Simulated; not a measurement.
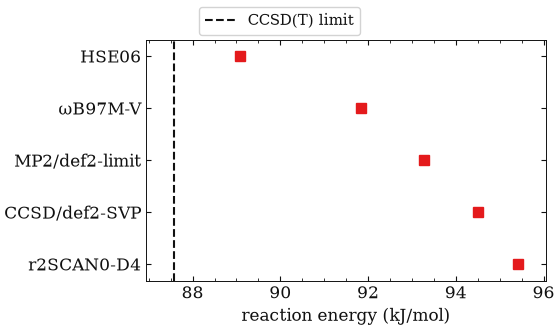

Electronic reaction energy of C₂H₆BNO (NB1CCO1) + H₂ ([H][H]) → C₂H₅BO (B1CCO1) + NH₃ (N) (SMILES in brackets) at several levels (functionals in def2-TZVPP unless a basis is named), isolated molecules at PBE0-D4 triple-zeta geometries, minima by their frequencies, no zero-point or thermal terms. The line is frozen-core CCSD(T) at the basis limit (MP2 extrapolated from triple and quadruple zeta, plus CCSD(T) less MP2 in a smaller set). No dispersion term is added to HSE06. The distance of CCSD/def2-SVP to the limit includes basis error.

> Which level comes closest to the line (CCSD(T) limit), and which misses most?

Closest HSE06 (89.1 kJ/mol), against 87.6 kJ/mol; farthest r2SCAN0-D4 (95.4 kJ/mol).

> Give the values.

```tsv
level	kJ/mol	less CCSD(T) limit
HSE06	89.1	1.5
ωB97M-V	91.8	4.3
MP2/def2-limit	93.3	5.7
CCSD/def2-SVP	94.5	6.9
r2SCAN0-D4	95.4	7.9
CCSD(T) limit	87.6	0.0
```
